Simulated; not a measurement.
# Sn3SbSe: one candidate of a structure search

The task: take a trial cell of Sn3SbSe to zero force and stress.

Method: DFT PBE, scalar-relativistic, plane waves, PAW.

## (1) The structure to begin with

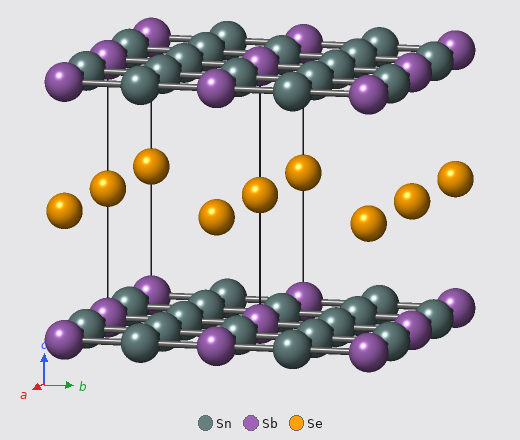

The starting structure, seen slightly off an axis (tin teal, antimony purple, selenium orange). 2×2×1 cells are drawn. Atoms on the faces are drawn again on the opposite ones.

Structure file:

```
CELL_PARAMETERS angstrom
4.62154 0.00000 0.00000
0.00000 4.62154 0.00000
0.00000 0.00000 7.61590
ATOMIC_POSITIONS crystal
Sn 0.50000 0.00000 0.00000
Sn 0.00000 0.50000 0.00000
Sn 0.50000 0.50000 0.00000
Sb 0.00000 0.00000 0.00000
Se 0.00000 0.00000 0.50000
```

A structure generator made this guess: random cell by space group and Wyckoff sites (P4/mmm, No. 123). Its size is a rough estimate.

## (2) A first look at the guess

Contents of input.yaml:

```yaml
crystal:
  lattice:
    - [4.62153971, 0.0, 0.0]
    - [0.0, 4.62153971, 0.0]
    - [0.0, 0.0, 7.61589934]
  atoms:
    - { symbol: Sn, position: [0.5, 0.0, 0.0] }
    - { symbol: Sn, position: [0.0, 0.5, 0.0] }
    - { symbol: Sn, position: [0.5, 0.5, 0.0] }
    - { symbol: Sb, position: [0.0, 0.0, 0.0] }
    - { symbol: Se, position: [0.0, 0.0, 0.5] }
basis:
  ecutwfc: 420
kpoints:
  mp_grid: { grid: [4, 4, 2] }
hamiltonian:
  xc: pbe
scf:
  occupations: { method: gaussian, width: 0.1 }
  lower_state_search: "off"
output:
  forces: true
  stress: true
  eigenvalues: true
```

The run is started by

```
dft run input.yaml --threads 1 --pin off --max-ram 2560MiB --backend cpu --events-out ev --progress --plain --runs-dir out
```

Output, shortened:

```text
Warning: RAYON_NUM_THREADS=1 ignored (pool sized by the plan → 1); use --threads N
[...]
Pseudopotentials: kind: paw
Pseudopotential: Sn, paw, valence charge 14, recommended cutoff 420 eV (normal), Sn.paw
Pseudopotential: Sb, paw, valence charge 15, recommended cutoff 420 eV (normal), Sb.paw
Pseudopotential: Se, paw, valence charge 16, recommended cutoff 420 eV (normal), Se.paw
Functional definition: PBE
[...]
Crystal: 5 atoms, lattice volume = 162.665 Å³
Basis set: ecut = 420 eV, 3209 PW (Γ), exchange–correlation on 64×64×108 points (8 copies of the dense FFT grid, shifted against one another)
Bands: 44, of which v1, the nominal top of the filled ones, is band 37 counted from 1 (36 counted from 0)
[...]
SCF converged after 13 iterations
Free energy (F): -30006.562409 eV
[...]
E sigma→0 (E₀):  -30006.525663 eV
Entropy (-TS):   -0.073492 eV (-14.698 meV/atom)
Fermi energy:    6.894268 eV
[...]
--- Forces (eV/Å), atoms counted from 1 ---
  atom   1  Sn     0.00000000     0.00000000     0.00000000
  atom   2  Sn     0.00000000     0.00000000     0.00000000
  atom   3  Sn     0.00000000     0.00000000     0.00000000
  atom   4  Sb    -0.00000000     0.00000000     0.00000000
  atom   5  Se     0.00000000    -0.00000000     0.00000000
[...]
--- Stress (GPa, compression-positive) ---
       85.813232       0.000000       0.000000
        0.000000      85.813232       0.000000
        0.000000       0.000000      -4.840368
  P = ⅓ Tr σ = 55.5954 GPa (555.954 kbar)
--- Band table (eV; the first three rows and the last of 12) ---
[...]
```

It took 6.2 s on 1 thread of Arm Neoverse V2, shared host; peak memory 0.43 GiB.

The probe gives pressure 55.6 GPa, largest force 0.00 eV/Å, gap on this mesh none (metal). A cheap, loose relaxation comes first.

[end of part 1 of 4]
